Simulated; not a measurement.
BN2: single-point calculation

System: BN2 (P-4n2, 6 atoms in the cell).
Method: DFT, PBE, plane waves, PAW, no spin polarisation.

The structure was built on a prototype by a generator; it need not be a known phase. Figures and captions count atoms from 1; the log counts them from 0 in places.

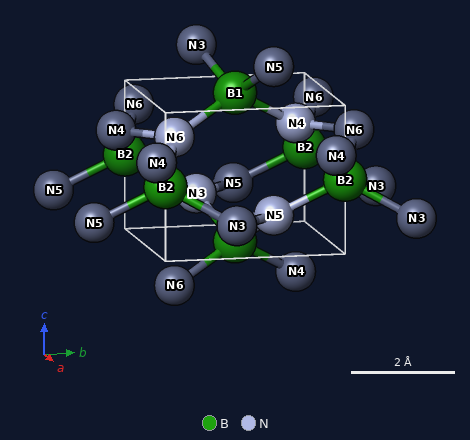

Figure 1. The structure (ball-and-stick view of the cell of the calculation, seen slightly off an axis; neighbours outside the cell are drawn fainter; atoms are numbered from 1 in the order of the input).

The input
```yaml
crystal:
  lattice:
    - [3.6089578986, 0.0, 0.0]
    - [0.0, 3.6089578986, 0.0]
    - [0.0, 0.0, 2.9618220615]
  atoms:
    - { symbol: B, position: [0.5, 0.5, 0.0] }
    - { symbol: B, position: [0.0, 0.0, 0.5] }
    - { symbol: "N", position: [0.1323788372, 0.3676211628, 0.25] }
    - { symbol: "N", position: [0.3676211628, 0.8676211628, 0.75] }
    - { symbol: "N", position: [0.8676211628, 0.6323788372, 0.25] }
    - { symbol: "N", position: [0.6323788372, 0.1323788372, 0.75] }
basis:
  ecutwfc: "450 eV"
kpoints:
  mp_grid: { grid: [10, 10, 12] }
hamiltonian:
  xc: pbe
scf:
  occupations: { method: gaussian, width: 0.01 }
  eigensolver: { kind: davidson }
output:
  forces: true
  eigenvalues: true
  stress: true
```

Hardware: 1 thread of Intel Xeon @ 2.50GHz (Skylake/Cascade Lake), 192 GiB of memory available, shared host.

Run as:
```bash
dft run input.yaml --threads 1 --pin off --max-ram 2560MiB --backend cpu --events-out ev --progress --plain --runs-dir out
```

Output
```
Engine: dft, x86_64-unknown-linux-gnu
Pseudopotentials: kind: paw
Pseudopotential: B, paw, valence charge 3, recommended cutoff 420 eV (normal), B.paw
Pseudopotential: N, paw, valence charge 5, recommended cutoff 420 eV (normal), N.paw
Functional definition: PBE
  parameter kappa = 0.804
  parameter beta = 0.06672455060314922
  exchange = pbe_x(kappa = kappa, mu = beta*pi^2/3)
  correlation = pbe_c(beta = beta)
Crystal: 6 atoms, lattice volume = 38.576 Å³
Basis set: ecut = 450 eV, 827 PW (Γ), exchange–correlation on 50×50×48 points (8 copies of the dense FFT grid, shifted against one another)
Bands: 19, of which v1, the nominal top of the filled ones, is band 13 counted from 1 (12 counted from 0)
Symmetry: 8 space group operations
Space group: P-4n2 (ITA 118), of the structure as read, at distance tolerance 3.4e-5 Å
k-points: 147 of 1200 (time reversal used)
Non-local potential: B, projectors of the file, l = 0: 2, l = 1: 2, l = 2: 1
Non-local potential: N, projectors of the file, l = 0: 2, l = 1: 2, l = 2: 1
PAW form: soft (Blöchl's): semilocal exchange-correlation on the pseudo side does not see the compensation charge
PAW one-centre angular grid: B, 110 points (default); XC on 64 Gauss nodes
PAW one-centre angular grid: N, 110 points (default); XC on 64 Gauss nodes
Initial density: superposition of atomic densities (neutral atoms: chi_scale 0, normalization atom), corrected by the library's trained network
Initial wavefunctions: pseudopotential atomic-orbital guess
Functional: x = pbe(κ = 0.804, μ = 0.2195149727645171), c = pbe(β = 0.06672455060314922)
SCF iter   1: F=—  HF=-1846.526567 eV  |F-HF|=—  |Δ(HF+E_count)|=         —  Δρ=9.84e-3  dr2=3.23e-2  ethr=1.77e-3  ⟨swp⟩=6.2  Hψ=12846  notcnv=0
preconditioner: auto → Kerker (q_TF=auto, 2.555 Å⁻¹)  [metal: Δε(μ)=0.003 eV  Ē_g=16.089 eV  σ=0.010 eV  W_gap=0.15  n_scr=10 (ndim 8)  ℏωp=30.5 eV  f_vac=0.000  D(μ)=5.02/eV (n_scr^D=72)]
SCF iter   2: F=—  HF=-1846.521361 eV  |F-HF|=—  |Δ(HF+E_count)|=   5.21e-3  Δρ=5.54e-3  dr2=9.99e-3  ethr=1.24e-4  ⟨swp⟩=4.5  Hψ=6589  notcnv=0  defer=91
iter 3 solved again at ethr=3.94e-7 eV; its pass at ethr=3.84e-5 eV (dr2=1.02e-4 eV) is discarded
SCF iter   3: F=—  HF=-1846.519150 eV  |F-HF|=—  |Δ(HF+E_count)|=   2.21e-3  Δρ=7.27e-4  dr2=1.04e-4  ethr=3.94e-7  ⟨swp⟩=3.0  Hψ=13786  notcnv=0  defer=5
SCF iter   4: F=—  HF=-1846.519168 eV  |F-HF|=—  |Δ(HF+E_count)|=   1.78e-5  Δρ=1.35e-4  dr2=6.69e-6  ethr=3.94e-7  ⟨swp⟩=2.0  Hψ=4774  notcnv=0  defer=2
SCF iter   5: F=—  HF=-1846.519163 eV  |F-HF|=—  |Δ(HF+E_count)|=   4.64e-6  Δρ=3.96e-5  dr2=4.56e-7  ethr=2.57e-8  ⟨swp⟩=3.0  Hψ=6169  notcnv=0  defer=1
SCF iter   6: F=-1846.519163 eV  HF=-1846.519163 eV  |F-HF|=1.04e-8  |Δ(HF+E_count)|=   2.94e-7  Δρ=9.27e-6  dr2=2.52e-8  ethr=1.75e-9  ⟨swp⟩=3.0  Hψ=5236  notcnv=0  defer=1
SCF 1 converged in 6 iterations: F = -1846.519163 eV  dr2 = 2.52e-8
  Residual-converged pass: ⟨swp⟩=3.1  Hψ=6513  notcnv=0  max |occ|·‖R‖ = 6.6e-6 eV (tolerance 6.7e-6 eV)  dr2=2.78e-8  dr2_onsite=6.54e-10  max |Δocc| = 1.2e-8
  greatest PAW one-centre occupation: 0.797 electrons in one spin orbital (limit 2), on the N atom at site 5 (counted from 0), in its partial waves of l = 0
SCF converged after 6 iterations
Free energy (F): -1846.519163 eV
Harris-Foulkes:  -1846.519163 eV  (|F-HF|=1.04e-8)
Internal energy: -1846.518941 eV  (E = F + TS)
E sigma→0 (E₀):  -1846.519052 eV
Entropy (-TS):   -0.000222 eV (-0.037 meV/atom)
Fermi energy:    10.830107 eV
--- Per-component energies (eV) ---
  E_band       = 44.905914
  E_kinetic    = 624.999367
  E_local      = -716.839830  (includes V_loc(G=0)·N_el)
  E_nonlocal   = 205.997255
  E_hartree    = 196.117962
  E_xc         = -302.565239
  E_vxc        = -379.409761  (∫ρ·V_xc dr)
  E_paw        = -666.514983  (= ΣΔE_a)
  E_vpaw       = -82.075147  (= ΣTr[D̂ρ^β])
  E_aug_tail   = 0.000262  (compensation charges beyond the density's cutoff)
  E_ewald      = -1187.713735
  E_smearing   = -0.000222  (= −TS)
  E_closure    = -0.000000  (closes the sum)
  Σ components = -1846.519163   (vs F -1846.519163, Δ=0.00e0)
--- Forces (eV/Å), atoms counted from 1 ---
  atom   1  B     -0.00000000    -0.00000000     0.00000000
  atom   2  B     -0.00000000    -0.00000000     0.00000000
  atom   3  N     -0.00924395     0.00924395     0.00000000
  atom   4  N      0.00924395     0.00924395    -0.00000000
  atom   5  N      0.00924395    -0.00924395    -0.00000000
  atom   6  N     -0.00924395    -0.00924395    -0.00000000
  max |Σ_I F_I| component: 1.04e-15 eV/Å
--- Stress (GPa, compression-positive) ---
        0.181189      -0.000000      -0.000000
       -0.000000       0.181189       0.000000
       -0.000000       0.000000      -0.450031
  P = ⅓ Tr σ = -0.0292 GPa (-0.292 kbar)
--- Band table (eV; the first three rows and the last of 147) ---
  k-point 0: bands = ["-11.7382", "-8.2020", "-2.3606", "-2.3606", "1.4102", "2.3434", "3.9629", "3.9629", "4.2056", "5.2347", "7.7744", "9.4105", "11.0735", "11.0735", "14.5679", "18.6942", "18.6942", "20.6650", "21.3954"]
  k-point 1: bands = ["-11.6718", "-8.2339", "-2.3045", "-2.3045", "1.3615", "2.2689", "3.9213", "3.9223", "3.9223", "5.5447", "7.6926", "9.2648", "10.9291", "10.9291", "14.8648", "18.5636", "18.5636", "20.6103", "21.5795"]
  k-point 2: bands = ["-11.4761", "-8.3386", "-2.1433", "-2.1433", "1.1828", "2.0531", "3.6098", "3.7944", "3.7944", "6.0264", "7.4540", "8.8816", "10.5849", "10.5849", "15.6555", "18.1524", "18.1524", "20.4188", "22.1359"]
  k-point 146: bands = ["-9.1343", "-9.1343", "-3.3400", "-2.1612", "-0.6012", "0.9189", "0.9189", "1.3854", "6.2053", "6.2053", "10.0666", "10.0666", "11.0746", "12.2785", "17.8581", "18.9599", "19.8100", "19.8100", "20.2081"]
```

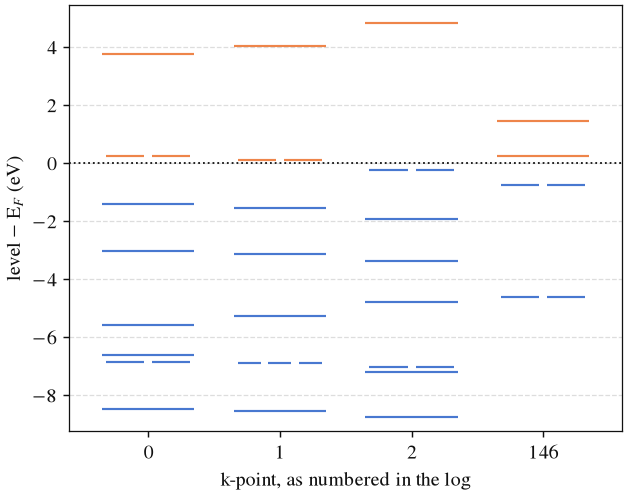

Figure 2. Kohn–Sham levels near the Fermi level (dotted) at the few k-points that the log prints; levels within 0.02 eV of each other stand side by side. The system is metallic on the full mesh.

Key numbers

```json
{"quantity": "outcome", "value": "converged"}
{"quantity": "space group (tolerance 0.01 Å)", "value": "P-4n2 (118)"}
{"quantity": "electrons treated", "value": "26"}
{"quantity": "free energy", "value": "−1846.5192 eV"}
{"quantity": "Fermi energy", "value": "10.830 eV"}
{"quantity": "gap on the k-point mesh", "value": "none (metallic)"}
{"quantity": "pressure", "value": "−0.03 GPa"}
{"quantity": "largest force (length of the vector)", "value": "0.013 eV/Å"}
{"quantity": "wall time", "value": "15 s"}
{"quantity": "peak memory", "value": "0.4 GiB"}
```

Remarks

Settings chosen away from the usual ones: basis.ecutwfc set to 450 eV (from 420); scf.eigensolver.kind set to davidson; scf.occupations.width set to 0.01 (from 0.1).
